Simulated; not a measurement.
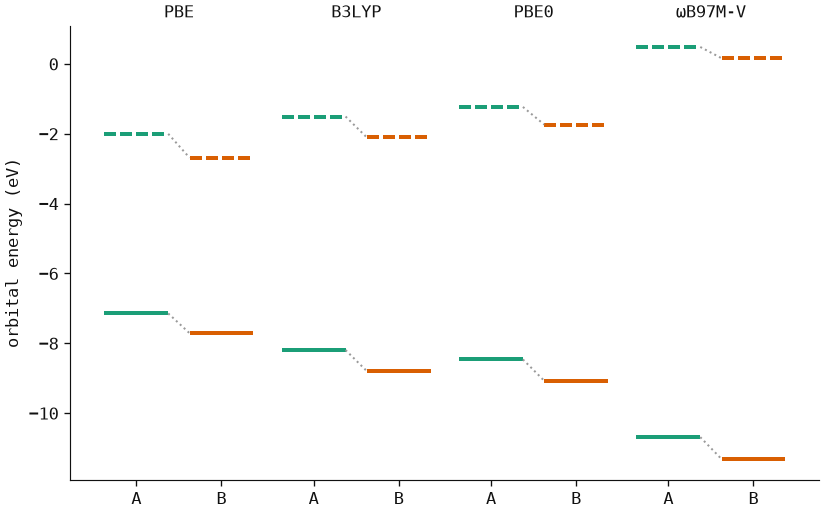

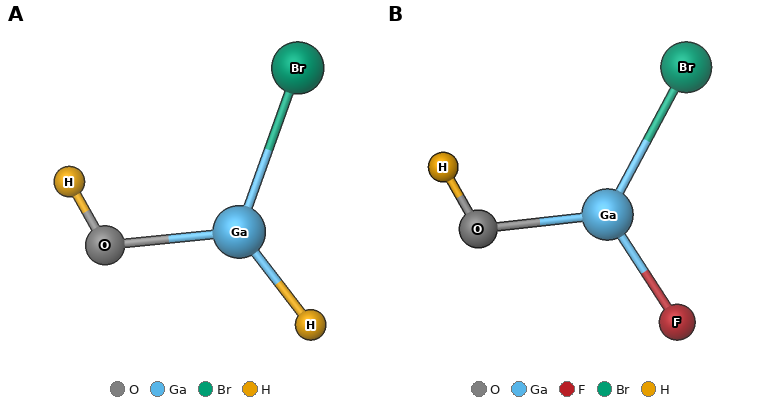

One change: A, GaH₂OBr (SMILES [OH][GaH][Br]), becomes B, GaHOBrF (SMILES [OH][Ga]([F])[Br]). H on Ga is replaced by F. HOMO (solid) and LUMO (dashed) computed in def2-TZVPP at PBE0-D4/def2-TZVP geometries, both minima by their frequencies, gas phase. Empty levels above zero depend strongly on the basis.

What does the change do to HOMO and LUMO?

Answer. PBE: the HOMO falls by 0.56 eV, the LUMO falls by 0.68 eV, and the separation goes from 5.14 to 5.02 eV. B3LYP: the HOMO falls by 0.60 eV, the LUMO falls by 0.60 eV, and the separation goes from 6.69 to 6.69 eV. PBE0: the HOMO falls by 0.61 eV, the LUMO falls by 0.51 eV, and the separation goes from 7.23 to 7.34 eV. ωB97M-V: the HOMO falls by 0.63 eV, the LUMO falls by 0.32 eV, and the separation goes from 11.17 to 11.48 eV.

Do the functionals agree on the effect?

Answer. They agree on the direction for both levels; the HOMO shift lies between −0.63 and −0.56 eV and the LUMO shift between −0.68 and −0.32 eV, while the separations themselves differ by up to 6.5 eV between functionals.
